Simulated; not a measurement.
# States layer by layer in F/Ta(100)

The density of states of F/Ta(100), projected onto the atoms of each layer (PBE, 5 × 5 k-points in the plane). Symbols along the top name the layers, the dashed line is the Fermi level. The brightest or darkest 1 % of values share one colour.

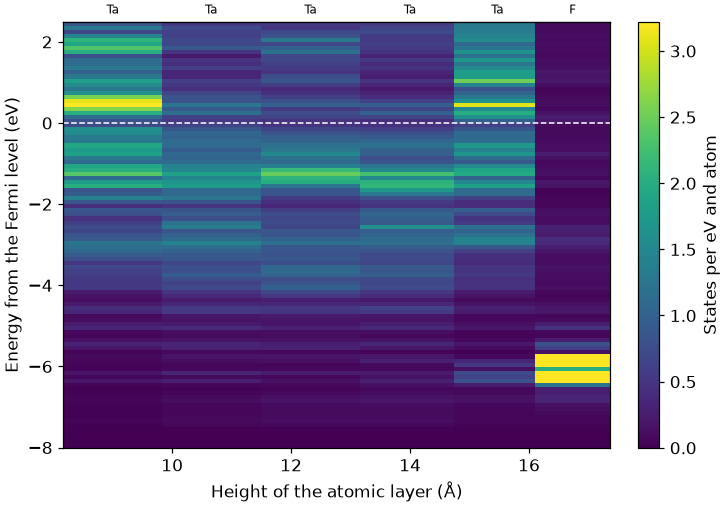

The filled F states in this window gather around −6.1 eV: 86 % of them lie within 0.75 eV of it. Within 1 eV of the Fermi level the Ta layer at 9.0 Å has the most states, 1.72 per eV and atom, and the F layer at 16.7 Å the fewest, 0.11. There is one F atom to 21.9 Å² of surface. F sits on the upper face alone, in hollows; whether it would rather sit elsewhere isn't told here. The lower face is bare. Only some of the empty bands were computed, so the map stops below the last of them and may lack states near its top. Spin–orbit coupling is left out.

Cost of the run (relaxation of atoms and DOS, PBE, Ta10F, 22 atoms, k-mesh 5×5×1, cutoff 420 eV): 5.2 min of wall time on 4 threads of Arm Neoverse V2, shared host.
